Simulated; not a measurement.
## Single-point calculation of BH$_{3}$O$_{3}$

The run: single-point calculation of BH$_{3}$O$_{3}$, SMILES OB(O)O. Method and program: RKS LDA/def2-TZVPP.

The geometry comes from this level: PBE0-D4/def2-TZVPP.

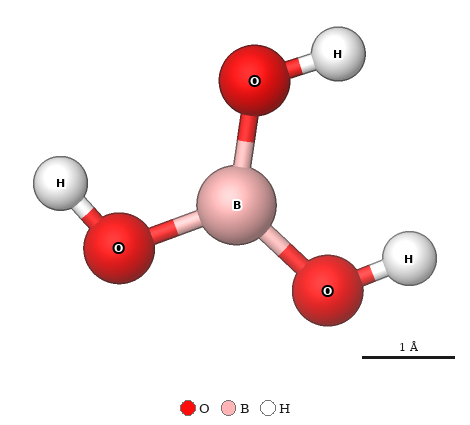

*The structure (ball-and-stick view, seen on its broad side).*

Bond lengths as drawn: B–O 1.36 to 1.38 Å and H–O 0.95 to 0.96 Å.

## Input
```yaml
crystal:
  periodic: [false, false, false]
  atoms:
    - { symbol: O, position_ang: [-1.21256679, -0.76051086, -0.00244874] }
    - { symbol: B, position_ang: [-0.08187522, -0.00630106, 0.0514494] }
    - { symbol: O, position_ang: [-0.21133927, 1.35527753, 0.20449887] }
    - { symbol: O, position_ang: [1.1043113, -0.67754438, -0.05284429] }
    - { symbol: H, position_ang: [-2.00066866, -0.22331297, 0.07675494] }
    - { symbol: H, position_ang: [0.6061814, 1.84848334, 0.23799096] }
    - { symbol: H, position_ang: [1.88651724, -0.1314916, -0.01282114] }
basis:
  gaussian: { orbitals: def2-TZVPP }
hamiltonian:
  xc: lda
```

Hardware: 4 threads of Arm Neoverse V1, 24 GiB of memory available, shared host.

Launched with:
```bash
dft run input.yaml --threads 4 --pin off --max-ram 10240MiB --backend cpu --events-out ev --progress --plain --runs-dir out
```

## What the program printed
```
Engine: dft, aarch64-unknown-linux-gnu
Functional definition: SPW92
  exchange = slater_x
  correlation = pw_c
799 factors; their error is unknown
mean field evaluation 1: about -6808.7407 eV, gradient 9.3e1 eV
mean field evaluation 2: about -6770.4982 eV, gradient 1.7e2 eV
mean field evaluation 4: about -6821.9533 eV, gradient 1.1e1 eV
mean field evaluation 8: about -6822.1555 eV, gradient 2.2e-1 eV
mean field evaluation 16: about -6822.1506 eV, gradient 3.1e-5 eV
mean field -6822.15061677 eV, -250.7094109466 hartree, gradient 3.1e-5 eV, S^2 0.000000; 0 other end points of the search recorded, 0 dependent functions left out
reference -6822.15065019 eV, -250.7094121745 hartree; 16, 16 occupied and 150, 150 virtual orbitals, 799 factors
Total energy: -6822.15065019 eV, -250.7094121745 hartree
```

## Results in brief

| quantity | value |
| --- | --- |
| outcome | converged |
| total energy | −6822.1507 eV |
| SCF solution under orbital rotations | stable |
| wall time | 0.52 s (CPU time 1.7 s) |
| peak memory | 0.15 GiB |
